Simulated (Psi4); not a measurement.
# Energy and gradient calculation of C3H4OS

C3H4OS, computed with B3LYP/def2-SVP, RKS (Psi4 1.11).

The geometry comes from this level: PBE0-D4/def2-TZVP.

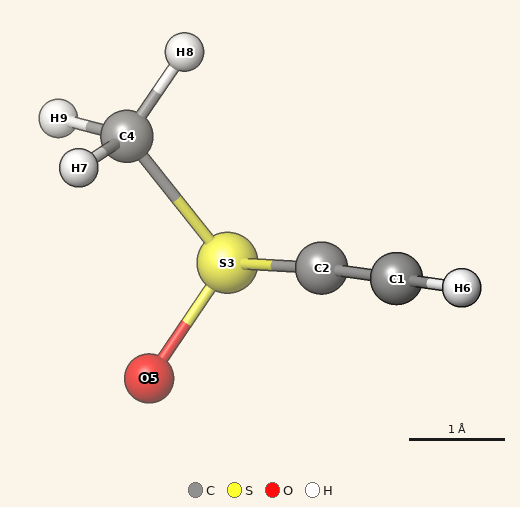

**Figure 1.** The structure (ball-and-stick view, seen at a tilt; atoms are numbered from 1 in the order of the input). Bond lengths as drawn: C–C 1.20 Å, C–H 1.07 to 1.09 Å, C–S 1.73 to 1.80 Å and O–S 1.47 Å.

## Input file (calc.dat)
```
memory 1600 mb

molecule {
  0 1
  C     -2.146900     0.122800     0.836600
  C     -1.125200     0.383300     0.257500
  S      0.233800     0.915800    -0.670800
  C      1.163100    -0.617600    -0.488800
  O      0.958000     1.958500     0.074000
  H     -3.042600    -0.113900     1.363200
  H      1.362100    -0.785900     0.568900
  H      0.591500    -1.438800    -0.922200
  H      2.095000    -0.470300    -1.035500
  symmetry c1
}

set globals {
  basis def2-SVP
  reference rks
  scf_type df
  guess sadno
}

e = gradient("b3lyp")
print_variables()
```

Machine: 1 thread of Intel Xeon (Granite Rapids), 128 GiB of memory available, shared host.

Run as:
```bash
psi4 -n 1 calc.dat calc.out
```

## Log
```
Psi4 1.11 release

gradient() will perform analytic gradient computation.

   => Loading Basis Set <=

    Name: DEF2-SVP
    Role: ORBITAL
    Keyword: BASIS

         ---------------------------------------------------------
                                   SCF
                              RKS Reference
                        1 Threads,   1525 MiB Core
         ---------------------------------------------------------

  ==> Geometry <==

    Molecular point group: c1
    Full point group: C1

    Geometry (in Angstrom), charge = 0, multiplicity = 1:

       Center              X                  Y                   Z               Mass
    ------------   -----------------  -----------------  -----------------  -----------------
         C           -2.129900469205    -0.518544120957     0.984619269309    12.000000000000
         C           -1.108200469205    -0.258044120957     0.405519269309    12.000000000000
         S            0.250799530795     0.274455879043    -0.522780730691    31.972071174400
         C            1.180099530795    -1.258944120957    -0.340780730691    12.000000000000
         O            0.974999530795     1.317155879043     0.222019269309    15.994914619570
         H           -3.025600469205    -0.755244120957     1.511219269309     1.007825032230
         H            1.379099530795    -1.427244120957     0.716919269309     1.007825032230
         H            0.608499530795    -2.080144120957    -0.774180730691     1.007825032230
         H            2.111999530795    -1.111644120957    -0.887480730691     1.007825032230

  Running in c1 symmetry.

  Rotational constants: A =      0.24210  B =      0.11142  C =      0.08528 [cm^-1]
  Rotational constants: A =   7257.97406  B =   3340.41213  C =   2556.70662 [MHz]
  Nuclear repulsion =  213.993074714696121

  Charge       = 0
  Multiplicity = 1
  Electrons    = 46
  Nalpha       = 23
  Nbeta        = 23

  ==> Algorithm <==

  SCF Algorithm Type is DF.
  DIIS enabled.
  MOM disabled.
  Fractional occupation disabled.
  Guess Type is SADNO.
  Energy threshold   = 1.00e-08
  Density threshold  = 1.00e-08
  Integral threshold = 1.00e-12

  ==> Primary Basis <==

  Basis Set: DEF2-SVP
    Blend: DEF2-SVP
    Number of shells: 44
    Number of basis functions: 94
    Number of Cartesian functions: 99
    Spherical Harmonics?: true
    Max angular momentum: 2

  ==> DFT Potential <==

   => LibXC <=

    Version 7.1.2

   => Composite Functional: B3LYP <=

    B3LYP Hyb-GGA Exchange-Correlation Functional

    Deriv               =              1
    GGA                 =           TRUE
    Meta                =          FALSE

    Exchange Hybrid     =           TRUE
    MP2 Hybrid          =          FALSE

   => Exchange Functionals <=

    0.0800   Slater exchange
    0.7200         Becke 88

   => Exact (HF) Exchange <=

    0.2000               HF

   => Correlation Functionals <=

    0.1900   Vosko, Wilk & Nusair (VWN5_RPA)
    0.8100   Lee, Yang & Parr

   => LibXC Density Thresholds  <==

    XC_HYB_GGA_XC_B3LYP:  1.00E-15

   => Molecular Quadrature <=

    Radial Scheme          =       TREUTLER
    Pruning Scheme         =           NONE
    Nuclear Scheme         =       TREUTLER

    Blocking Scheme        =         OCTREE
    BS radius alpha        =              1
    Pruning alpha          =              1
    Radial Points          =             75
    Spherical Points       =            302
    Total Points           =         191960
    Total Blocks           =           1470
    Max Points             =            256
    Max Functions          =             92
    Weights Tolerance      =       1.00E-15

   => Loading Basis Set <=

    Name: (DEF2-SVP AUX)
    Role: JKFIT
    Keyword: DF_BASIS_SCF

  ==> Integral Setup <==

  DFHelper Memory: AOs need 0.036 GiB; user supplied 0.726 GiB.
  SCF_SUBTYPE=INCORE selected. In-core MEM_DF algorithm will be used.
  Using in-core AOs.

  ==> MemDFJK: Density-Fitted J/K Matrices <==

    J tasked:                   Yes
    K tasked:                   Yes
    wK tasked:                   No
    Memory [MiB]:               743
    Algorithm:                 Core
    Schwarz Cutoff:           1E-12
    Mask sparsity (%):       2.7388
    Fitting Condition:        1E-10

   => Auxiliary Basis Set <=

  Basis Set: (DEF2-SVP AUX)
    Blend: DEF2-UNIVERSAL-JKFIT
    Number of shells: 162
    Number of basis functions: 502
    Number of Cartesian functions: 595
    Spherical Harmonics?: true
    Max angular momentum: 4

  Cached 100.0% of DFT collocation blocks in 0.391 [GiB].

  Minimum eigenvalue in the overlap matrix is 7.9282087483E-04.
  Reciprocal condition number of the overlap matrix is 1.5273601510E-04.
    Using symmetric orthogonalization.

  ==> Pre-Iterations <==

   -------------------------------------------------------
    Irrep   Nso     Nmo     Nalpha   Nbeta   Ndocc  Nsocc
   -------------------------------------------------------
     A         94      94      23      23      23       0
   -------------------------------------------------------
    Total      94      94      23      23      23       0
   -------------------------------------------------------

  ==> Iterations <==

                           Total Energy        Delta E     RMS |[F,P]|

   @DF-RKS iter   1:  -587.95711537210389   -5.87957e+02   2.16060e-02 ADIIS/DIIS
   @DF-RKS iter   2:  -582.25697375965387    5.70014e+00   3.78977e-02 ADIIS/DIIS
   @DF-RKS iter   3:  -589.30218644471233   -7.04521e+00   1.07858e-02 ADIIS/DIIS
   @DF-RKS iter   4:  -589.58104585298759   -2.78859e-01   6.66004e-03 ADIIS/DIIS
   @DF-RKS iter   5:  -589.72086244310481   -1.39817e-01   1.87272e-03 ADIIS/DIIS
   @DF-RKS iter   6:  -589.73099430353727   -1.01319e-02   1.10807e-03 ADIIS/DIIS
   @DF-RKS iter   7:  -589.73614591299543   -5.15161e-03   3.46805e-04 ADIIS/DIIS
   @DF-RKS iter   8:  -589.73662045124468   -4.74538e-04   6.28942e-05 DIIS
   @DF-RKS iter   9:  -589.73663794276047   -1.74915e-05   1.40616e-05 DIIS
   @DF-RKS iter  10:  -589.73663873692055   -7.94160e-07   4.78013e-06 DIIS
   @DF-RKS iter  11:  -589.73663885843143   -1.21511e-07   8.64769e-07 DIIS
   @DF-RKS iter  12:  -589.73663886165014   -3.21870e-09   1.26346e-07 DIIS
   @DF-RKS iter  13:  -589.73663886173335   -8.32188e-11   2.15322e-08 DIIS
   @DF-RKS iter  14:  -589.73663886173654   -3.18323e-12   3.29494e-09 DIIS
  Energy and wave function converged.

  ==> Post-Iterations <==

   Electrons on quadrature grid:
      Ntotal   =   46.0000046257 ; deviation = 4.626e-06

    Orbital Energies [Eh]
    ---------------------

    Doubly Occupied:

       1A    -88.976649     2A    -19.092124     3A    -10.221539
       4A    -10.218666     5A    -10.208833     6A     -8.058269
       7A     -6.026908     8A     -6.025224     9A     -6.019194
      10A     -1.028553    11A     -0.806807    12A     -0.754702
      13A     -0.667194    14A     -0.552974    15A     -0.504595
      16A     -0.466890    17A     -0.447852    18A     -0.423615
      19A     -0.387780    20A     -0.317600    21A     -0.313460
      22A     -0.286066    23A     -0.239059

    Virtual:

      24A     -0.020321    25A     -0.008615    26A      0.055938
      27A      0.075001    28A      0.079557    29A      0.097040
      30A      0.101204    31A      0.117413    32A      0.155632
      33A      0.234527    34A      0.328430    35A      0.389107
      36A      0.411860    37A      0.427987    38A      0.459050
      39A      0.470342    40A      0.511190    41A      0.592814
      42A      0.610612    43A      0.623397    44A      0.628936
      45A      0.643537    46A      0.649393    47A      0.654979
      48A      0.674717    49A      0.687045    50A      0.736186
      51A      0.790727    52A      0.807910    53A      0.831709
      54A      0.871008    55A      0.919788    56A      1.045253
      57A      1.056858    58A      1.093341    59A      1.137575
      60A      1.162894    61A      1.206491    62A      1.241412
      63A      1.308318    64A      1.339284    65A      1.374468
      66A      1.488192    67A      1.514111    68A      1.516124
      69A      1.525423    70A      1.710103    71A      1.736663
      72A      1.809891    73A      1.819542    74A      1.825127
      75A      1.911331    76A      1.927764    77A      1.957968
      78A      1.969384    79A      2.081527    80A      2.170274
      81A      2.393551    82A      2.400046    83A      2.643985
      84A      2.656446    85A      2.663879    86A      2.677008
      87A      2.696707    88A      2.752471    89A      2.805333
      90A      2.863127    91A      2.889308    92A      2.903666
      93A      3.348842    94A      3.655049

    Final Occupation by Irrep:
              A
    DOCC [    23 ]
    NA   [    23 ]
    NB   [    23 ]

  @DF-RKS Final Energy:  -589.73663886173654

   => Energetics <=

    Nuclear Repulsion Energy =            213.9930747146961210
    One-Electron Energy =               -1233.3346353601821193
    Two-Electron Energy =                 471.6160150677124534
    DFT Exchange-Correlation Energy =     -42.0110932839631133
    Empirical Dispersion Energy =           0.0000000000000000
    VV10 Nonlocal Energy =                  0.0000000000000000
    Total Energy =                       -589.7366388617366511

Computation Completed

Properties will be evaluated at   0.000000,   0.000000,   0.000000 [a0]

Properties computed using the SCF density matrix

 Multipole Moments:

 ------------------------------------------------------------------------------------
     Multipole            Electronic (a.u.)      Nuclear  (a.u.)        Total (a.u.)
 ------------------------------------------------------------------------------------

 L = 1.  Multiply by 2.5417464519 to convert [e a0] to [Debye]
 Dipole X            :         -1.5394252            1.0181436           -0.5212816
 Dipole Y            :          3.7136186           -5.0246487           -1.3110300
 Dipole Z            :         -0.7857428            0.5183262           -0.2674167
 Magnitude           :                                                    1.4359826

 ------------------------------------------------------------------------------------

	total time  =          8 seconds =       0.13 minutes

         ------------------------------------------------------------
                                   SCF GRAD
         ------------------------------------------------------------

  ==> Geometry <==

    Molecular point group: c1
    Full point group: C1

    Geometry (in Angstrom), charge = 0, multiplicity = 1:

       Center              X                  Y                   Z               Mass
    ------------   -----------------  -----------------  -----------------  -----------------
         C           -2.129900469205    -0.518544120957     0.984619269309    12.000000000000
         C           -1.108200469205    -0.258044120957     0.405519269309    12.000000000000
         S            0.250799530795     0.274455879043    -0.522780730691    31.972071174400
         C            1.180099530795    -1.258944120957    -0.340780730691    12.000000000000
         O            0.974999530795     1.317155879043     0.222019269309    15.994914619570
         H           -3.025600469205    -0.755244120957     1.511219269309     1.007825032230
         H            1.379099530795    -1.427244120957     0.716919269309     1.007825032230
         H            0.608499530795    -2.080144120957    -0.774180730691     1.007825032230
         H            2.111999530795    -1.111644120957    -0.887480730691     1.007825032230

  Nuclear repulsion =  213.993074714696121

  ==> Basis Set <==

  Basis Set: DEF2-SVP
    Blend: DEF2-SVP
    Number of shells: 44
    Number of basis functions: 94
    Number of Cartesian functions: 99
    Spherical Harmonics?: true
    Max angular momentum: 2

  ==> DFJKGrad: Density-Fitted SCF Gradients <==

    Gradient:                    1
    J tasked:                  Yes
    K tasked:                  Yes
    wK tasked:                  No
    Integrals threads:           1
    Memory [MiB]:             1144
    Schwarz Cutoff:          1E-12
    Fitting Condition:       1E-10

   => Auxiliary Basis Set <=

  Basis Set: (DEF2-SVP AUX)
    Blend: DEF2-UNIVERSAL-JKFIT
    Number of shells: 162
    Number of basis functions: 502
    Number of Cartesian functions: 595
    Spherical Harmonics?: true
    Max angular momentum: 4

  ==> DFT Potential <==

   => LibXC <=

    Version 7.1.2

   => Composite Functional: B3LYP <=

    B3LYP Hyb-GGA Exchange-Correlation Functional

    Deriv               =              1
    GGA                 =           TRUE
    Meta                =          FALSE

    Exchange Hybrid     =           TRUE
    MP2 Hybrid          =          FALSE

   => Exchange Functionals <=

    0.0800   Slater exchange
    0.7200         Becke 88

   => Exact (HF) Exchange <=

    0.2000               HF

   => Correlation Functionals <=

    0.1900   Vosko, Wilk & Nusair (VWN5_RPA)
    0.8100   Lee, Yang & Parr

   => LibXC Density Thresholds  <==

    XC_HYB_GGA_XC_B3LYP:  1.00E-15

   => Molecular Quadrature <=

    Radial Scheme          =       TREUTLER
    Pruning Scheme         =           NONE
    Nuclear Scheme         =       TREUTLER

    Blocking Scheme        =         OCTREE
    BS radius alpha        =              1
    Pruning alpha          =              1
    Radial Points          =             75
    Spherical Points       =            302
    Total Points           =         191960
    Total Blocks           =           1470
    Max Points             =            256
    Max Functions          =             92
    Weights Tolerance      =       1.00E-15

  -Total Gradient:
     Atom            X                  Y                   Z
    ------   -----------------  -----------------  -----------------
       1        0.014259119259     0.002920351947    -0.009114350114
       2       -0.006678243425     0.000367264807     0.005121730171
       3        0.010840480164     0.006413119660     0.023235937311
       4       -0.003573351011     0.006632962935     0.000787869236
       5       -0.016768799354    -0.023155937613    -0.015658295291
       6        0.006339982334     0.001625995930    -0.003487045836
       7       -0.001564299517     0.000644152521    -0.006033400863
       8        0.002493969936     0.005353873826     0.002479734211
       9       -0.005368618182    -0.000697742446     0.002533617929

	total time  =          1 seconds =       0.02 minutes

  Variable Map:
  ----------------------------------------------------------------------------
  "CURRENT ENERGY"              =>    -589.736638861737
  "CURRENT REFERENCE ENERGY"    =>    -589.736638861737
  "DD SOLVATION ENERGY"         =>       0.000000000000
  "DFT FUNCTIONAL TOTAL ENERGY" =>    -589.736638861737
  "DFT TOTAL ENERGY"            =>    -589.736638861737
  "DFT VV10 ENERGY"             =>       0.000000000000
  "DFT XC ENERGY"               =>     -42.011093283963
  "GRID ELECTRONS ALPHA"        =>      23.000002312844
  "GRID ELECTRONS BETA"         =>      23.000002312844
  "GRID ELECTRONS TOTAL"        =>      46.000004625688
  "NUCLEAR REPULSION ENERGY"    =>     213.993074714696
  "ONE-ELECTRON ENERGY"         =>   -1233.334635360182
  "PCM POLARIZATION ENERGY"     =>       0.000000000000
  "PE ENERGY"                   =>       0.000000000000
  "SCF ITERATION ENERGY"        =>    -589.736638861737
  "SCF ITERATIONS"              =>      14.000000000000
  "SCF TOTAL ENERGY"            =>    -589.736638861737
  "TWO-ELECTRON ENERGY"         =>     471.616015067712
  "XC GRID RADIAL POINTS"       =>      75.000000000000
  "XC GRID SPHERICAL POINTS"    =>     302.000000000000
  "XC GRID TOTAL POINTS"        =>  191960.000000000000

  Array Variable Map:
  ----------------------------------------------------------------------------
  "CURRENT DIPOLE"              =>      -0.521281562845 ... -0.267416690675 1 by 3
  "CURRENT GRADIENT"            =>       0.014259119259 ... 0.002533617929 9 by 3
  "DFT TOTAL GRADIENT"          =>       0.014259119259 ... 0.002533617929 9 by 3
  "SCF DIPOLE"                  =>      -0.521281562845 ... -0.267416690675 1 by 3
  "SCF TOTAL ENERGIES"          =>    -587.957115372104 ... -589.736638861737 1 by 14
  "SCF TOTAL GRADIENT"          =>       0.014259119259 ... 0.002533617929 9 by 3

    Psi4 run time: 0:00:09.12
```

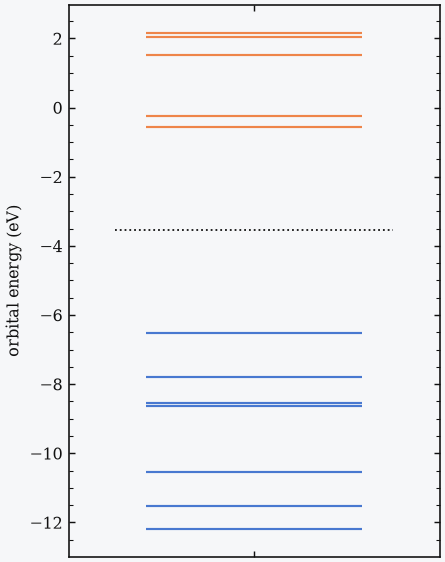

**Figure 2.** Orbital energies near the frontier; the dotted line parts filled from empty levels, and levels within 0.02 eV of each other stand side by side. Highest filled −6.51 eV, lowest empty −0.55 eV, 5.96 eV apart.

## Results in brief

```json
{"quantity": "outcome", "value": "converged"}
{"quantity": "total energy", "value": "−589.736639 hartree"}
{"quantity": "basis functions", "value": "94"}
{"quantity": "largest force", "value": "1.676 eV/Å"}
{"quantity": "HOMO", "value": "−6.51 eV"}
{"quantity": "LUMO", "value": "−0.55 eV"}
{"quantity": "dipole moment", "value": "3.65 D"}
{"quantity": "wall time", "value": "11 s"}
{"quantity": "peak memory", "value": "0.65 GiB"}
```
